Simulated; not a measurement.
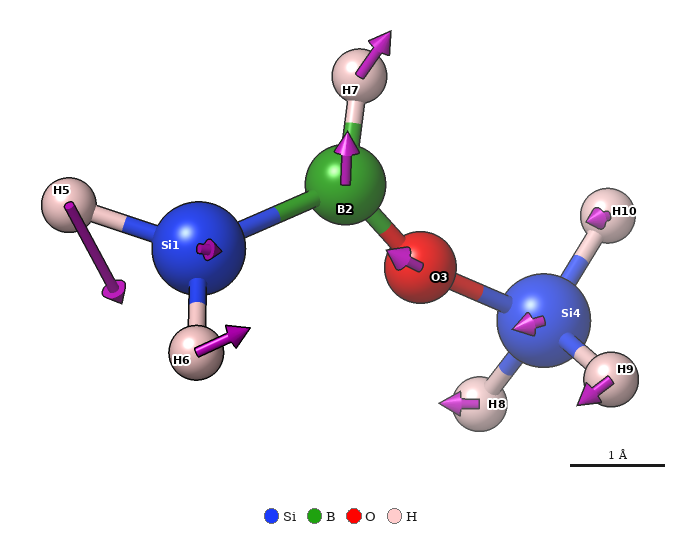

This is a relaxation of BSi2H6O (charge +1). The starting structure is drawn; purple arrows show the displacements, at their true length. The two geometries are superimposed by the best rigid fit.

The picture is a ball-and-stick view, seen at a tilt.

The run prepares the start of a later molecular dynamics calculation, from a guessed geometry.

All numbers below come from an electronic-structure code, RKS revPBE/6-31G. Settings: no spin polarisation; force threshold 0.02 eV/Å; at most 40 steps.

Atoms of which element are displaced furthest, and by how much?

Hydrogen: up to 1.55 Å, against 0.61 Å for boron.

What did the optimiser do to the structure, and how much energy did it gain?

The largest move after the best rigid fit is that of H5, 1.55 Å. Largest moves by element: H 1.55 Å, B 0.61 Å, O 0.49 Å, Si 0.38 Å. Near-neighbour distances that change, for instance: Si1–O3 2.839 → 2.078 Å, O3–Si4 1.671 → 1.875 Å, B2–O3 1.290 → 1.403 Å, Si4–H10 1.458 → 1.502 Å. Bond angles that change, for instance: Si1–B2–O3 116.6° → 72.8°, Si1–B2–H7 120.5° → 155.6°, B2–O3–Si4 156.4° → 141.0°. Among other motions, torsion angles change about Si1–B2 by about 50°. The energy falls by 0.812 eV in 17 accepted moves (19 points after the start). The largest force component goes from 2.1 to 0.012 eV/Å. The line search rejected the trial steps at points 14, 17 of the run, counted from 0. Cost: 35 s on 1 thread of Arm Neoverse V2, on a shared host, peak memory 0.12 GiB.
